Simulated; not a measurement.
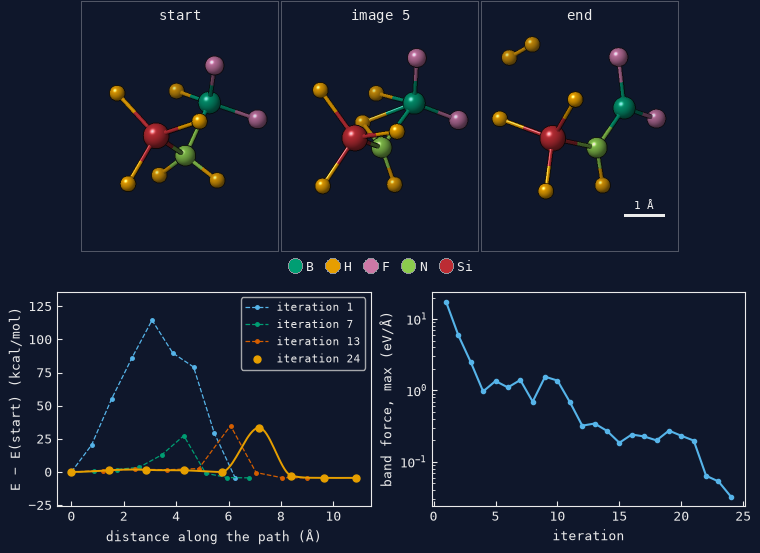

NEB run on BSiNH$_{6}$F$_{2}$. Images are numbered from 0 (start) to 8 (end). The plot follows the band through its iterations. Style: ball-and-stick. Shown from a free direction.

The calculation used an electronic-structure code, RKS PBE0-D4/def2-SVP. Settings: 7 movable images; climbing image; force threshold 0.05 eV/Å; iteration limit 60; starting path through a guess of the saddle point.

Question: Did the band converge, and can the barrier be trusted?

Answer: The run is converged, with reservations. The band converged in 24 iterations. The largest component of the band force went from 18 to 0.033 eV/Å. The climbing image converged on the top of the path. Its vibrational analysis gives one imaginary mode (1406i cm⁻¹), as a transition state must have. The first iteration put the highest image at 114.5 kcal/mol. The highest point, image 5, lies 33.4 kcal/mol above the start and 37.8 kcal/mol above the end; the end is at −4.5 kcal/mol relative to the start. The profile has 2 maxima (images 2, 5) with a dip at image 4 (0.0 kcal/mol), so the process runs in steps.

Cost: 6.8 min on 2 threads of Arm Neoverse V2, with other jobs on the host, peak memory 0.23 GiB.
